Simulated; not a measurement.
# TiTe₂: phonon dispersion

A single layer of TiTe₂ with a hexagonal cell, 3.5 Å from its lowest to its highest nuclei, a = 3.629 Å in the plane. The plot shows phonons computed with LDA by density-functional perturbation theory on 4 × 4 × 1 wavevectors (a plane-wave cutoff of 420 eV and 20 × 20 × 1 k-points). The density of states is smoothed a little.

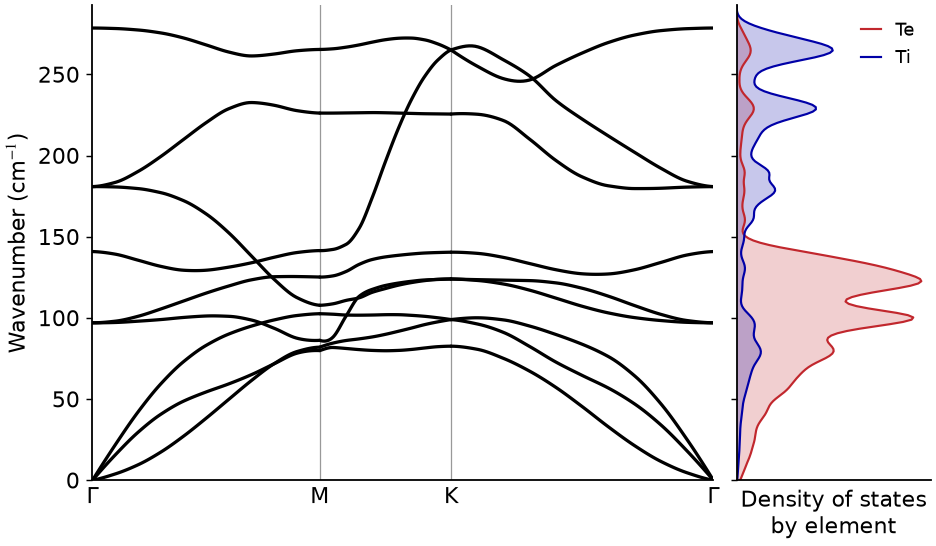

With three atoms in the primitive cell there are nine branches, three of them acoustic. On the lines shown the spectrum ends at 279 cm⁻¹, at Γ. In the lowest 30 % of the frequency range Te has 82 % of the density of states, in the highest quarter Ti has 85 %. The zero-point energy comes to 25.6 meV per atom.

| point | frequencies (cm⁻¹) |
| --- | --- |
| Γ | 0.0 (3×), 97.0 (2×), 141, 181 (2×), 279 |
| M | 79.9, 82.0, 86.2, 103, 108, 125, 142, 226, 265 |
| K | 82.6, 99.0 (2×), 124 (2×), 140, 226, 265 (2×) |

Run time: 23 min on 4 threads of Arm Neoverse V2, shared host (DFPT phonons, LDA, TiTe2, 3 atoms, k-mesh 20×20×1, cutoff 420 eV, q-mesh 4×4×1).
